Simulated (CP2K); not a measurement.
**PM6 run of C2H4BP (SMILES C#CBP)**

Aim: the vertical ionisation energy of C2H4BP at PM6, from 2 runs. 

The calculation is run with CP2K 2026.2.

1 further run of the same task is left out (set aside as unsound or not needed).

### Step 1. The molecule

The species is C2H4BP (8 atoms), meant as a singlet with charge 0. SMILES: `C#CBP`. The shape is that of a GFN2-xTB optimisation. This is one conformer, not always the lowest.

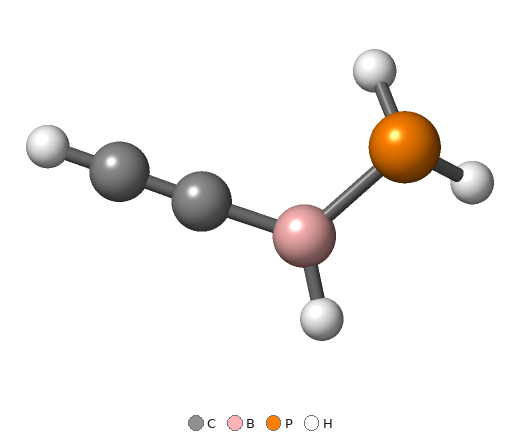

Viewed from a chosen angle; carbon grey, boron pink, phosphorus orange, hydrogen white.

### Step 2. Energy and forces at PM6

run.inp reads:

```
&GLOBAL
 PROJECT run
 RUN_TYPE ENERGY_FORCE
 PRINT_LEVEL MEDIUM
&END

&FORCE_EVAL
 METHOD QS
 &DFT
  &QS
   METHOD PM6
   EPS_DEFAULT 1.0E-10
   &SE
    &COULOMB
     CUTOFF [angstrom] 50
     RC_RANGE [angstrom] 0
    &END
    &EXCHANGE
     CUTOFF [angstrom] 50
     RC_RANGE [angstrom] 0
    &END
   &END
  &END
  &POISSON
   PERIODIC NONE
   POISSON_SOLVER ANALYTIC
  &END
  # self-consistent field
  &SCF
   SCF_GUESS ATOMIC
   EPS_SCF 1.0E-06
   MAX_SCF 100
   ADDED_MOS 8
   &DIAGONALIZATION
    ALGORITHM STANDARD
   &END
   &MIXING
    METHOD DIRECT_P_MIXING
    ALPHA 0.4
   &END
  &END
  &PRINT
   &MOMENTS
    PERIODIC F
    REFERENCE COM
    MAX_MOMENT 1
   &END
   &MO ON
    ENERGIES T
    OCCUPATION_NUMBERS T
    NDIGITS 6
    &EACH
     QS_SCF 0
    &END
    ADD_LAST NUMERIC
   &END
   &HIRSHFELD OFF
   &END
  &END
 &END
 # structure
 &SUBSYS
  # vacuum box
  &CELL
   ABC 13.1 15.8 16.6
   PERIODIC NONE
  &END
  &COORD
   C      0.295430     1.360750    -1.749130
   C      0.159020     0.912050    -0.636930
   B     -0.025000     0.322990     0.727590
   P      0.343430    -1.490450     1.016100
   H      0.416430     1.760890    -2.714280
   H     -0.286780     1.009700     1.641560
   H     -0.188470    -2.055810    -0.127500
   H     -0.714060    -1.820110     1.842600
  &END
  &TOPOLOGY
   &CENTER_COORDINATES
   &END
  &END
 &END
 # extra output
 &PRINT
  &FORCES ON
  &END
 &END
&END
```

On the command line:

```sh
$ OMP_NUM_THREADS=1 cp2k.psmp -i run.inp -o run.out
```

Output:

```text
CP2K| version string:                                       CP2K version 2026.2
[...]
 GLOBAL| Method name                                                        CP2K
[...]
 GLOBAL| Run type                                                   ENERGY_FORCE
[...]
                             - Atoms:                                          8
[...]
                             - Spherical basis functions:                     25
[...]
 Number of electrons:                                                         20
[...]
     1 P_Mix/Diag. 0.40E+00    0.0     0.93805910       -12.7278814056 -1.27E+01
[...]
    16 DIIS/Diag.  0.21E-06    0.0     0.00000088       -18.1587572619 -1.95E-11
  *** SCF run converged in    16 steps ***
  Core-core repulsion energy [eV]:                            932.49128311217260
  Core Hamiltonian energy [eV]:                              -776.89116314319710
  Two-electron integral energy [eV]:                        -1299.45006836301104
  Electronic energy [eV]:                                   -1426.61619732470263
  Total energy [eV]:                                         -494.12491421253003
  Atomic reference energy [eV]:                               497.61555046975644
  Heat of formation [kcal/mol]:                                80.49599075121264
[...]
 SE_DIPOLE| Moment [Debye]          1.53130126       0.36356464       0.51190462
 SE_DIPOLE| Derivative [a.u.]       0.00000000       0.00000000       0.00000000
 ENERGY| Total FORCE_EVAL ( QS ) energy [hartree]            -18.158757261935552
 FORCES| Atomic forces [hartree/bohr]
 FORCES|   Atom     x               y               z               |f|
 FORCES|      1  1.25776392E-03  4.12776384E-03 -8.35123445E-03   9.40018730E-03
 FORCES|      2 -7.92107941E-04 -2.01142112E-03  3.15807705E-04   2.18471610E-03
 FORCES|      3 -3.47440693E-03  5.53201717E-02 -9.77541615E-03   5.62845598E-02
 FORCES|      4  4.08525153E-02 -3.10759690E-02  9.19900972E-03   5.21465784E-02
 FORCES|      5 -9.43877062E-04 -3.23667214E-03  8.14846613E-03   8.81841543E-03
 FORCES|      6 -3.26520480E-03  9.63708913E-03  5.15641263E-03   1.14071750E-02
 FORCES|      7 -6.25272367E-03 -2.17165889E-02 -4.07547922E-02   4.66010716E-02
 FORCES|      8 -2.73819588E-02 -1.10443735E-02  3.60617466E-02   4.66068603E-02
 FORCES| Sum     2.22044605E-16  1.66533454E-16 -1.11022302E-16
 FORCES| Total atomic force                                       2.98936698E-16
[...]
```

Wall time 0.4 s (1 thread of Arm Neoverse N1, shared host); peak memory 0.14 GiB.

### Step 3. The doublet cation

calc.inp reads:

```
&GLOBAL
 PROJECT calc
 RUN_TYPE ENERGY_FORCE
 PRINT_LEVEL MEDIUM
&END GLOBAL

&FORCE_EVAL
 METHOD Quickstep
 &DFT
  CHARGE 1
  MULTIPLICITY 2
  UNRESTRICTED_KOHN_SHAM T
  &QS
   METHOD PM6
   EPS_DEFAULT 1.0E-10
   &SE
    &COULOMB
     CUTOFF [angstrom] 50
     RC_RANGE [angstrom] 0
    &END COULOMB
    &EXCHANGE
     CUTOFF [angstrom] 50
     RC_RANGE [angstrom] 0
    &END EXCHANGE
   &END SE
  &END QS
  &POISSON
   PERIODIC NONE
   POISSON_SOLVER ANALYTIC
  &END POISSON
  &SCF
   SCF_GUESS ATOMIC
   EPS_SCF 1.0E-06
   MAX_SCF 150
   &DIAGONALIZATION
    ALGORITHM STANDARD
   &END DIAGONALIZATION
   &MIXING
    METHOD DIRECT_P_MIXING
    ALPHA 0.4
   &END MIXING
  &END SCF
  &PRINT
   &MOMENTS
    PERIODIC F
    REFERENCE COM
    MAX_MOMENT 1
   &END MOMENTS
   &MO ON
    ENERGIES T
    OCCUPATION_NUMBERS T
    NDIGITS 6
    &EACH
     QS_SCF 0
    &END EACH
    ADD_LAST NUMERIC
   &END MO
   &HIRSHFELD OFF
   &END HIRSHFELD
  &END PRINT
 &END DFT
 &SUBSYS
  &CELL
   ABC [angstrom] 13.1 15.8 16.6
   PERIODIC NONE
  &END CELL
  &COORD
   C      0.295430     1.360750    -1.749130
   C      0.159020     0.912050    -0.636930
   B     -0.025000     0.322990     0.727590
   P      0.343430    -1.490450     1.016100
   H      0.416430     1.760890    -2.714280
   H     -0.286780     1.009700     1.641560
   H     -0.188470    -2.055810    -0.127500
   H     -0.714060    -1.820110     1.842600
  &END COORD
  &TOPOLOGY
   &CENTER_COORDINATES
   &END CENTER_COORDINATES
  &END TOPOLOGY
 &END SUBSYS
 &PRINT
  &FORCES ON
  &END FORCES
 &END PRINT
&END FORCE_EVAL
```

On the command line:

```sh
$ OMP_NUM_THREADS=1 cp2k.psmp -i calc.inp > calc.out 2>&1
```

Output:

```text
CP2K| version string:                                       CP2K version 2026.2
[...]
 GLOBAL| Method name                                                        CP2K
[...]
 GLOBAL| Run type                                                   ENERGY_FORCE
[...]
                             - Atoms:                                          8
[...]
                             - Spherical basis functions:                     25
[...]
 Number of electrons:                                                         10
[...]
     1 P_Mix/Diag. 0.40E+00    0.0     0.45486259       -13.3039741425 -1.33E+01
[...]
    35 DIIS/Diag.  0.26E-06    0.0     0.00000066       -17.8136477405  1.08E-12
  *** SCF run converged in    35 steps ***
  Core-core repulsion energy [eV]:                            932.49128311217260
  Core Hamiltonian energy [eV]:                              -743.73611787157233
  Two-electron integral energy [eV]:                        -1346.97834358469026
  Electronic energy [eV]:                                   -1417.22528966391724
  Total energy [eV]:                                         -484.73400655174481
  Atomic reference energy [eV]:                               497.61555046975644
  Heat of formation [kcal/mol]:                               297.05548320566487
[...]
 SE_DIPOLE| Moment [Debye]          0.38855542       3.09448900      -1.13263115
 SE_DIPOLE| Derivative [a.u.]       0.00000000       0.00000000       0.00000000
 ENERGY| Total FORCE_EVAL ( QS ) energy [hartree]            -17.813647740483301
 FORCES| Atomic forces [hartree/bohr]
 FORCES|   Atom     x               y               z               |f|
 FORCES|      1  1.60593752E-03  7.34575222E-03 -1.53813340E-02   1.71208804E-02
 FORCES|      2 -6.00810655E-03 -2.71604212E-02  2.82557801E-02   3.96506613E-02
 FORCES|      3  1.35318972E-02  1.09819513E-01 -3.07902560E-02   1.14854158E-01
 FORCES|      4  2.19308057E-02 -4.46109684E-02  4.64112014E-03   4.99263331E-02
 FORCES|      5  7.24137163E-05  8.15313902E-04  1.99597988E-03   2.15729372E-03
 FORCES|      6 -9.36566970E-03  3.14662760E-03  1.03718047E-02   1.43245023E-02
 FORCES|      7  1.58059280E-04 -3.01051099E-02 -4.25526652E-02   5.21255402E-02
 FORCES|      8 -2.19253371E-02 -1.92507076E-02  4.34595704E-02   5.23454335E-02
 FORCES| Sum    -6.93889390E-18  1.11022302E-16 -3.05311332E-16
 FORCES| Total atomic force                                       3.24944779E-16
[...]
```

Wall time 0.48 s (1 thread of Arm Neoverse N1, shared host); peak memory 0.14 GiB.

### Step 4. Summary of results

At PM6:

| quantity | value |
| --- | --- |
| singlet C2H4BP: total energy | -18.15876 Eh |
| singlet C2H4BP: dipole moment | 1.66 D |
| singlet C2H4BP: HOMO energy | -9.73 eV |
| singlet C2H4BP: LUMO energy | -0.88 eV |
| singlet C2H4BP: HOMO–LUMO gap | 8.85 eV |
| singlet C2H4BP: heat of formation at this unrelaxed shape | 80.5 kcal/mol |
| singlet C2H4BP: largest force on an atom | 2.894 eV/Å |
| doublet cation: total energy | -17.81365 Eh |
| doublet cation: HOMO energy (highest over α and β) | -15.42 eV |
| doublet cation: heat of formation at this unrelaxed shape | 297.1 kcal/mol |
| doublet cation: largest force on an atom | 5.906 eV/Å |
| vertical ionisation energy (to the doublet cation) | 9.391 eV |

What this shows: The vertical ionisation energy comes to 9.39 eV (906 kJ/mol). The largest force (singlet C2H4BP) is 2.89 eV/Å: the shape isn't a stationary point for this species at this level.
